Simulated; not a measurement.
Input

```
crystal:
  lattice:
    - [2.9176992918, -0.0001864023, 0.0017746097]
    - [-1.4566756332, 2.5279338285, -0.0008027775]
    - [-0.4446407368, -0.331733567, 17.0278370832]
  atoms:
    - { symbol: Ti, position: [0.6860435942, 0.3079477257, 0.0802415621] }
    - { symbol: Ti, position: [0.318765941, 0.6206948816, 0.9220054047] }
    - { symbol: H, position: [0.3428487484, 0.635452402, 0.034873466] }
    - { symbol: H, position: [0.0312700072, 0.9817550057, 0.1352834483] }
    - { symbol: H, position: [0.9735518978, 0.94690223, 0.8669428139] }
    - { symbol: H, position: [0.6619361513, 0.293209759, 0.9673775068] }
    - { symbol: H, position: [0.2851583606, 0.7497197238, 0.6935325297] }
    - { symbol: H, position: [0.3635198555, 0.5999374585, 0.667013523] }
    - { symbol: H, position: [0.6008310669, 0.4187657978, 0.3048092486] }
    - { symbol: H, position: [0.732678777, 0.3169893146, 0.3316106507] }
    - { symbol: H, position: [0.9285203596, 0.1054688344, 0.5112532267] }
    - { symbol: H, position: [0.0748752405, 0.0231568668, 0.4850566194] }
basis:
  ecutwfc: 420
kpoints:
  mp_grid: { grid: [12, 12, 2] }
hamiltonian:
  xc: pbe
scf:
  occupations: { method: gaussian, width: 0.1 }
output:
  forces: true
  stress: true
  eigenvalues: true
  write_density: true
  write_potential: true
  elf: true
  volumetric_format: npy
relax:
  adjacent_minimum: "off"
  f_tol: 0.01
  max_steps: 30
  cell: { stress_tol: 0.1, fix: [volume] }
```

Launched as:

```sh
dft run input.yaml --threads 1 --pin off --max-ram 2560MiB --backend cpu --events-out ev --progress --plain --runs-dir out
```

Below, planes, directions and counts refer to the conventional cell (a = 2.95 Å, b = 2.95 Å, c = 16.67 Å, α = 90.37°, β = 91.08°, γ = 119.96°).

The fields are those of the relaxed geometry.

Space group P1; a generated structure, not necessarily the stable one; changed on purpose from its base cell (volume × 0.94, shape and atoms relaxed); computed without spin polarisation.

Level of theory: DFT PBE, scalar-relativistic, plane waves, PAW.

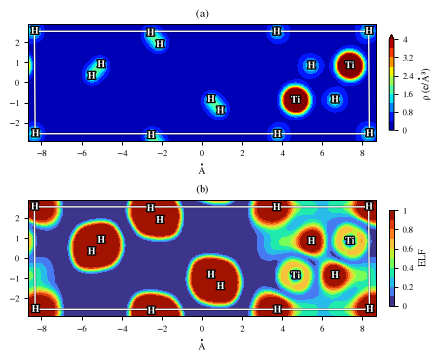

TiH5. (a) valence pseudo-density; (b) ELF on the (110) plane of the conventional cell.

In a PAW calculation such maps are meaningful between the atoms, not at the nuclei.

Question: Read the bonding off the picture.

Answer: The section cuts through Ti and H sites. H–H (0.75 Å): ρ at the midpoint is about 1.8 e/Å³; the ELF is about 1 at the midpoint. Ti–H (1.87 Å): ρ at the midpoint is about 0.49 e/Å³; the ELF climbs to about 1 towards the hydrogen. Ti–H (1.94 Å): ρ at the midpoint is about 0.44 e/Å³; the ELF climbs to about 1 towards the hydrogen. Between the atoms the lowest density in this plane is 0.003 e/Å³. The features right at Ti lie inside the PAW spheres, where the map follows smoothed inner orbitals and isn't to be read closely.

Question: Does the calculation make it a metal, or give it a gap?

Answer: It is gapless in this calculation (a metal or semimetal).

Run time: the PBE fixed-volume relaxation behind this (12 atoms in its input) needed 5.1 min of wall time on one thread of Intel Xeon Platinum 8259CL (Skylake/Cascade Lake), with a peak memory of 0.75 GiB. The host was shared, and the program was a development build.
